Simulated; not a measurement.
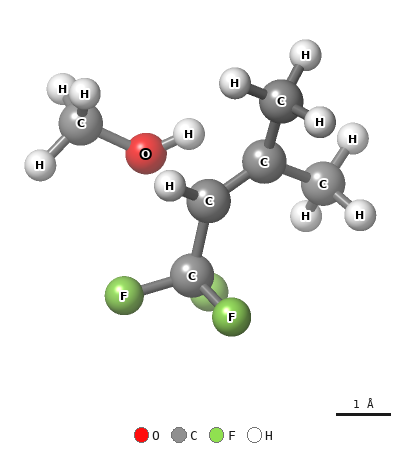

C$_{6}$H$_{11}$F$_{3}$O (started from a transition state, displaced along its imaginary mode), before the relaxation. Style: ball-and-stick. Shown from a free direction.

Computed with RKS PBE0-D4/def2-TZVP.

The input:
```yaml
crystal:
  periodic: [false, false, false]
  atoms:
    - {symbol: O, position_ang: [1.393920, -0.340896, 0.795514]}
    - {symbol: C, position_ang: [1.541779, -1.207608, 1.896362]}
    - {symbol: C, position_ang: [-0.502752, 0.398538, 0.372803]}
    - {symbol: C, position_ang: [-0.188882, 1.783957, 0.884548]}
    - {symbol: F, position_ang: [-1.316256, 2.484145, 0.637311]}
    - {symbol: F, position_ang: [0.014448, 1.857727, 2.210804]}
    - {symbol: F, position_ang: [0.817479, 2.427303, 0.300594]}
    - {symbol: H, position_ang: [-0.930414, -0.195016, 1.199619]}
    - {symbol: C, position_ang: [-0.502149, -0.048923, -0.860853]}
    - {symbol: C, position_ang: [-1.301843, -1.283830, -1.166943]}
    - {symbol: C, position_ang: [-0.087627, 0.773956, -2.046071]}
    - {symbol: H, position_ang: [0.980099, -0.586800, 0.019539]}
    - {symbol: H, position_ang: [0.728127, -1.945381, 1.963959]}
    - {symbol: H, position_ang: [2.494835, -1.708915, 1.811117]}
    - {symbol: H, position_ang: [1.538900, -0.635302, 2.844214]}
    - {symbol: H, position_ang: [-1.473853, -1.907206, -0.286722]}
    - {symbol: H, position_ang: [-0.880072, -1.916499, -1.950468]}
    - {symbol: H, position_ang: [-2.279784, -0.938202, -1.524824]}
    - {symbol: H, position_ang: [-0.974755, 1.336308, -2.360539]}
    - {symbol: H, position_ang: [0.706934, 1.490495, -1.844205]}
    - {symbol: H, position_ang: [0.221667, 0.162148, -2.895556]}
basis:
  gaussian: {orbitals: def2-TZVP}
hamiltonian: {xc: pbe0, dispersion: d4}
relax: {f_tol: 0.005, max_steps: 200}
```

> Predict the outcome.

The largest move after the best rigid fit is that of H15, 2.65 Å. By element the largest moves are H 2.65 Å, F 1.11 Å, O 0.98 Å, C 0.68 Å. Some distances before and after: O1–C3 2.079 → 3.523 Å, O1–H12 0.913 → 0.961 Å, C4–F7 1.330 → 1.359 Å, C3–C4 1.510 → 1.488 Å. Bond angles that change, for instance: C2–O1–H12 123.1° → 108.1°, C3–C4–F5 103.9° → 114.1°, C4–C3–H8 108.7° → 114.0°. Among other motions, groups turn about O1–C2 by about 30°, C9–C11 by about 30°, C3–C4 by about 25°. After 40 accepted moves (42 points after the start) the energy has fallen by 40.9 kcal/mol. The largest force component goes from 4.2 to 0.0021 eV/Å. The line search rejected the trial steps at points 6, 20 of the run, counted from 0. The run took about 110 s of wall time on a shared GPU.

History of the run:

| step | E − E(0), kcal/mol | largest force component, eV/Å | note |
| --- | --- | --- | --- |
| 0 | 0.00 | 4.2070 |  |
| 1 | -22.26 | 1.4250 |  |
| 2 | -31.08 | 0.6697 |  |
| 3 | -34.20 | 0.4461 |  |
| 4 | -35.32 | 0.2701 |  |
| 5 | -36.02 | 0.5441 |  |
| 6 | -33.31 | 2.4270 | rejected |
| 7 | -36.73 | 0.1812 |  |
| 8 | -37.00 | 0.0796 |  |
| 9 | -37.26 | 0.2478 |  |
| 10 | -37.27 | 0.5478 |  |
| 12 | -38.05 | 0.2869 |  |
| 13 | -38.21 | 0.3794 |  |
| 15 | -38.56 | 0.2378 |  |
| 17 | -39.08 | 0.0924 |  |
| 18 | -39.24 | 0.0881 |  |
| 20 | -39.00 | 0.6539 | rejected |
| 22 | -39.52 | 0.2255 |  |
| 23 | -39.62 | 0.2741 |  |
| 25 | -39.80 | 0.1286 |  |
| 27 | -39.90 | 0.1235 |  |
| 29 | -40.00 | 0.2381 |  |
| 30 | -40.11 | 0.1193 |  |
| 32 | -40.46 | 0.1216 |  |
| 34 | -40.75 | 0.1037 |  |
| 35 | -40.83 | 0.0401 |  |
| 37 | -40.88 | 0.0293 |  |
| 39 | -40.88 | 0.0127 |  |
| 40 | -40.89 | 0.0099 |  |
| 42 | -40.89 | 0.0021 |  |

Final geometry:

```xyz
21

O     2.0959   -0.7638    0.2563
C     1.8072   -1.5560    1.3837
C    -1.0970    0.7082    0.4811
C    -0.5610    2.0405    0.8713
F    -0.9258    3.0386    0.0528
F    -0.9683    2.3729    2.1016
F     0.7975    2.0653    0.9000
H    -1.6869    0.2270    1.2519
C    -0.8675    0.1043   -0.6846
C    -1.4032   -1.2654   -0.9376
C    -0.0655    0.6857   -1.8012
H     1.8390    0.1410    0.4540
H     2.3826   -1.2490    2.2653
H     0.7403   -1.5369    1.6402
H     2.0829   -2.5825    1.1386
H    -2.0041   -1.6338   -0.1061
H    -0.5716   -1.9573   -1.1039
H    -2.0139   -1.2789   -1.8454
H    -0.6715    0.7178   -2.7116
H     0.3024    1.6891   -1.6005
H     0.7881    0.0331   -2.0057
```

The end point in the same view:

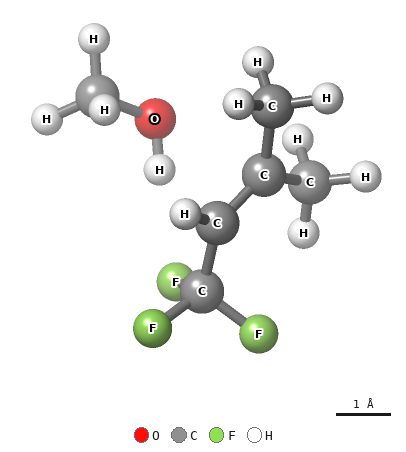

Hardware: one NVIDIA H100 GPU, with 4 threads (processor not recorded). The GPU was shared with other jobs. The program was a development build.
